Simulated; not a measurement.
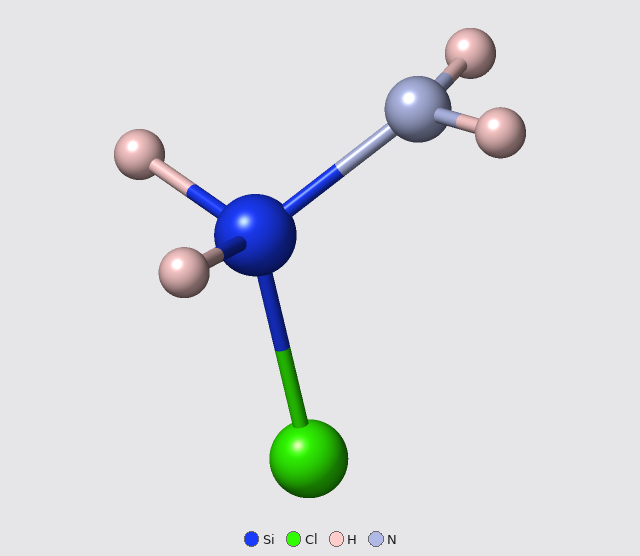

Harmonic vibrations computed with RKS PBE0-D4/def2-TZVP at a stationary point of the same level.

Question: How many imaginary frequencies does it have?

Answer: A minimum: no imaginary frequency, and the lowest mode lies at 233 cm⁻¹.

Question: How many vibrational modes are there, and where do they lie?

Answer: 15 modes: 233, 243, 430, 526, 537, 759, 875, 899, 912, 940, 1585, 2258, 2268, 3603, 3696 cm⁻¹.

The PBE0-D4/def2-TZVP vibrational analysis behind this (7 atoms in its input) took 26 s of wall time on 4 threads (processor not recorded). The program was a development build.
